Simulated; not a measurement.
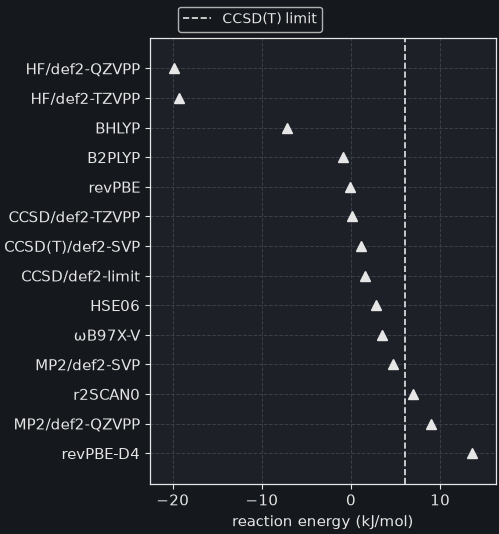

Electronic reaction energy of CH₄BF₂Sb (FB(F)[CH2][SbH2]) + H₂ ([H][H]) → BHF₂ (FBF) + CH₅Sb ([CH3][SbH2]) (SMILES in brackets) at several levels (functionals in def2-TZVPP unless a basis is named), isolated molecules at PBE0-D4 triple-zeta geometries, minima by their frequencies, no zero-point or thermal terms. The line is frozen-core CCSD(T) at the basis limit (MP2 extrapolated from triple and quadruple zeta, plus CCSD(T) less MP2 in a smaller set). B2PLYP holds a correlation term that converges slowly with the basis, so part of the distance to the limit is basis error. No dispersion term is added to BHLYP, B2PLYP, revPBE, HSE06 and r2SCAN0. The distance of CCSD/def2-TZVPP, CCSD(T)/def2-SVP, MP2/def2-SVP and MP2/def2-QZVPP to the limit includes basis error. Core potentials past Kr.

**Which level comes closest to the line (CCSD(T) limit), and which misses most?**

Closest r2SCAN0 (7.0 kJ/mol), against 6.1 kJ/mol; farthest HF/def2-QZVPP (−19.9 kJ/mol).

**What range do the values span, the line included?**

From −19.9 kJ/mol (HF/def2-QZVPP) to 13.5 kJ/mol (revPBE-D4).

Known limits of this run: outer-core shells are correlated without core-valence functions, which makes the correlated values less sure; spin-orbit coupling is left out, and with Sb it can shift these values; one conformer of each flexible molecule.
